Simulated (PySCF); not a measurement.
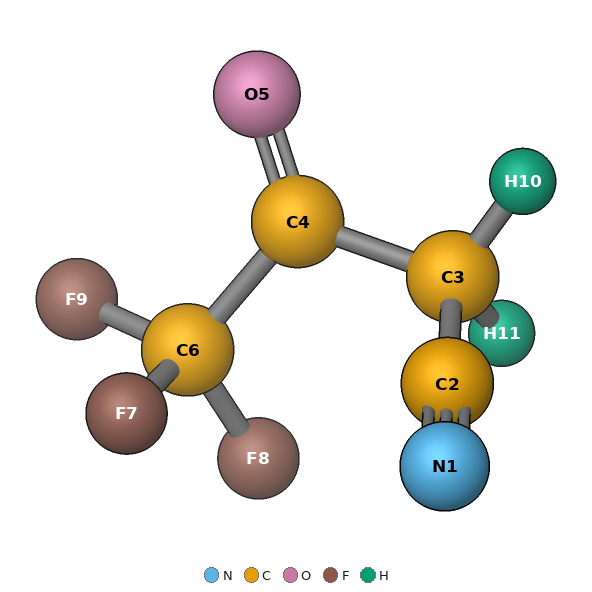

The computed structure is the end point of a GFN2-xTB optimisation. No frequency run is at hand to confirm it as a minimum. Electric field gradients from the ground-state density, PBE0/pcSseg-1 (PySCF 2.14.0), non-relativistic apart from any core potentials.

Give the largest field-gradient component, the quadrupole coupling constant and the asymmetry for 14N at N1 (Q = 20.44 mb), 17O at O5 (Q = −25.6 mb).

```json
{"atom": "N1", "V_zz (a.u.)": "−1.004", "e²qQ/h (MHz)": "−4.82", "η": "0.07"}
{"atom": "O5", "V_zz (a.u.)": "−2.087", "e²qQ/h (MHz)": "12.55", "η": "0.65"}
```

The PBE0/pcSseg-1 NMR shielding run behind this (11 atoms in its input) took 27 s on one thread of Arm Neoverse V1, with a peak memory of 0.73 GiB. The host was shared with other jobs, which can slow a run.
